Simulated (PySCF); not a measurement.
Frequency calculation, with input and output: MoHF

MoHF, computed with RKS-based PBE0, Mo def2-TZVP with ECP28, H def2-TZVP, F def2-TZVP; non-relativistic Hamiltonian with a scalar-relativistic core potential; density fitting (PySCF 2.14.0).

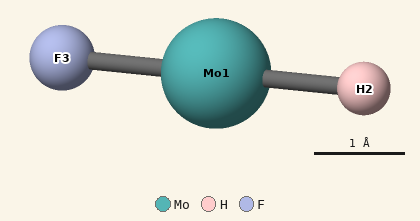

Figure 1. The input geometry (ball-and-stick view, seen at a tilt; atoms are numbered from 1 in the order of the input). Sticks mark near contacts.

### Results in brief

- outcome: converged
- total energy: −168.420538 hartree
- HOMO: −5.55 eV
- LUMO: −3.37 eV
- zero-point energy: 0.005195 hartree
- dipole moment: 0.26 D
- wavenumbers, lowest and highest: 365i and 1707 cm⁻¹
- hardware: 2 threads of Arm Neoverse V2, 24 GiB of memory available, shared host
- wall time: 21 s (CPU time 38 s)
- peak memory: 0.74 GiB

### Notes

Checks after the run noted: the SCF density has lower symmetry than the nuclear frame. The run takes a singlet; with an open-shell metal another spin state may lie lower.

### Input file
```python
from pyscf import gto, scf, dft
mol = gto.M(atom='''
Mo    -0.000000    -0.000000    -0.289108
H     -0.000000     0.000000    -2.104154
F      0.000000     0.000000     1.601301''',
    basis={'Mo': 'def2-TZVP', 'H': 'def2-TZVP', 'F': 'def2-TZVP'},
    ecp={'Mo': 'def2-TZVP'},
    charge=0, spin=0)
mf = dft.RKS(mol, xc='PBE0')
mf.grids.atom_grid = (75, 302)
aux = {'Mo': 'def2-universal-JKFIT', 'H': 'def2-universal-JKFIT', 'F': 'def2-universal-JKFIT'}
mf = mf.density_fit(auxbasis=aux)
mf.conv_tol = 1e-09
mf.diis_space = 10
mf.max_cycle = 60
mf.verbose = 4
mf.kernel()
```

The script is an equivalent of the set-up of the self-consistent field. The run itself was carried out by a driver, which started from the orbitals of the step before it where there was one and computed the further properties.

Launched with:
```bash
OMP_NUM_THREADS=2 python axn.py task.json out
```

### The program's output
```
init E= -168.420538261612
  HOMO = -0.20381033837827  LUMO = -0.123798536100217  gap/eV = 2.17723
cycle= 1 E= -168.420538261622  delta_E= -1.08e-11  |g|= 1.56e-06  |ddm|= 9.33e-06
  HOMO = -0.203810129986232  LUMO = -0.123798344066927  gap/eV = 2.17723
Extra cycle  E= -168.420538261631  delta_E= -8.84e-12  |g|= 1.56e-06  |ddm|= 8.14e-06
converged SCF energy = -168.420538261631
```

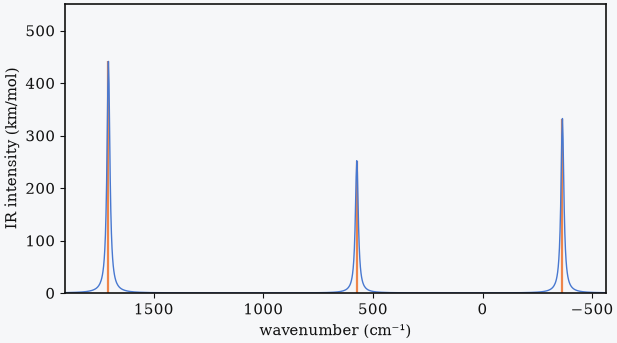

Figure 2. Harmonic infrared spectrum, unscaled: sticks (degenerate modes added up, dark ones marked on the axis) with a Lorentzian envelope of 16 cm⁻¹ full width, scaled to the tallest stick; imaginary modes are drawn at negative wavenumbers. 4 modes from 365i to 1707 cm⁻¹, 2 imaginary beyond 8i (365i, 365i cm⁻¹): not a minimum. The strongest line is at 1707 cm⁻¹ (441 km/mol). All modes, in cm⁻¹ (km/mol): 365i (166), 365i (166), 574 (252), 1707 (441).

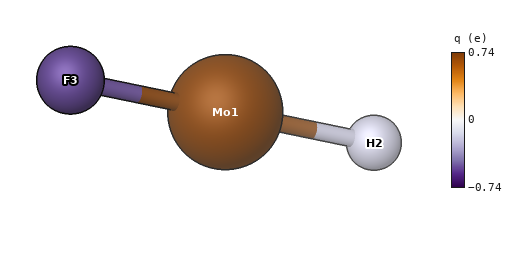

Figure 3. Mulliken charges, as the colour of each atom (ball-and-stick view, seen at a tilt; atoms are numbered from 1 in the order of the input). By element: Mo +0.71, H −0.19 and F −0.51 e.
